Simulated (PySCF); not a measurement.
**C2H8OSSi2 (SMILES CC(=S)[SiH2]O[SiH3]): density, localisation and related maps**

Input file:

```
{"job": {"kind": "uv", "xc": "CAM-B3LYP", "basis": "def2-SVPD", "nstates": 8, "ntriplets": 3}, "charge": 0, "multiplicity": 1}
C     -1.893768    -0.320893     0.567199
C     -1.652456     1.050057     0.051126
S     -2.845165     2.159240     0.019896
Si     0.052785     1.538732    -0.627649
O      1.060319     0.355388    -0.186293
Si     2.402724    -0.537477     0.009605
H     -1.812189    -1.028897    -0.259518
H     -1.118410    -0.585644     1.285983
H     -2.878129    -0.413427     1.022506
H      0.492008     2.784168    -0.010732
H     -0.007079     1.590828    -2.086112
H      2.504437    -1.394572    -1.168563
H      2.157946    -1.293409     1.235876
H      3.536298     0.375458     0.124511
```

Run with:

```sh
OMP_NUM_THREADS=1 python probes_run.py task.json out
```

Geometry: GFN2-xTB.

Level of theory: CAM-B3LYP/def2-SVPD, SCF density, gas phase in PySCF.

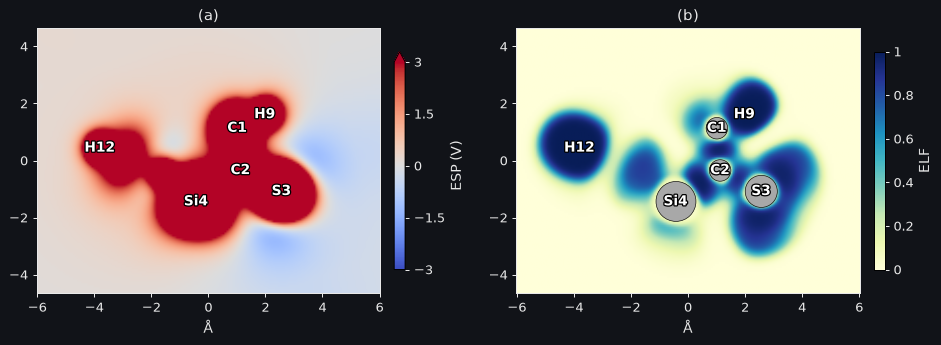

Figure 1. (a) molecular electrostatic potential; (b) electron localisation function on the plane of atoms C2, C1 and H9. Grey discs cover the atomic cores in the ELF map.

> What do the fields say about this system?

- The section cuts through C, S, Si and H sites.
- C–C (1.48 Å): the ELF peaks at about 0.95 between the atoms; a shared electron pair.
- C–S (1.63 Å): the ELF peaks at about 0.90 between the atoms; localised, covalent bonding.
- C–Si (1.90 Å): the ELF peaks at about 1 between the atoms; a shared electron pair.
- C–H (1.09 Å): the ELF climbs to about 1 towards the hydrogen, as it does in any bond to H (a covalent bond by its length).
- The ELF also peaks beside S3 and O5, away from the bonds: lone-pair regions.
- In this plane, outside the dense part of the molecule, the potential is most negative (−1.3 V) near S3.

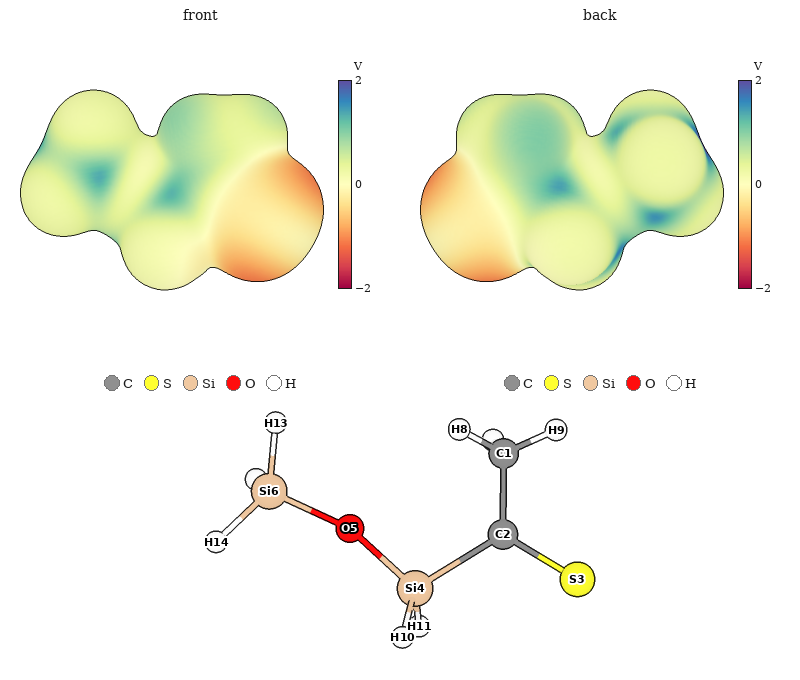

Figure 2. The electrostatic potential painted on the density surface at 0.002 e/bohr³, seen from the front and from behind; the colour scale runs from red (negative) to blue (positive). The bare structure is drawn below in the same view.

> Describe the electrostatic potential map.

The most negative region (about −1.1 V) lies over S3, the most positive (about +1.8 V) over Si6.

> What dipole moment does the calculation give?

Its dipole moment is 2.78 D.

Time and hardware: the TDDFT CAM-B3LYP/def2-SVPD run behind this (14 atoms in its input) took 73 s (wall time) on one thread of Arm Neoverse N1, with a peak memory of 0.91 GiB. The host was shared, so the time is rough.
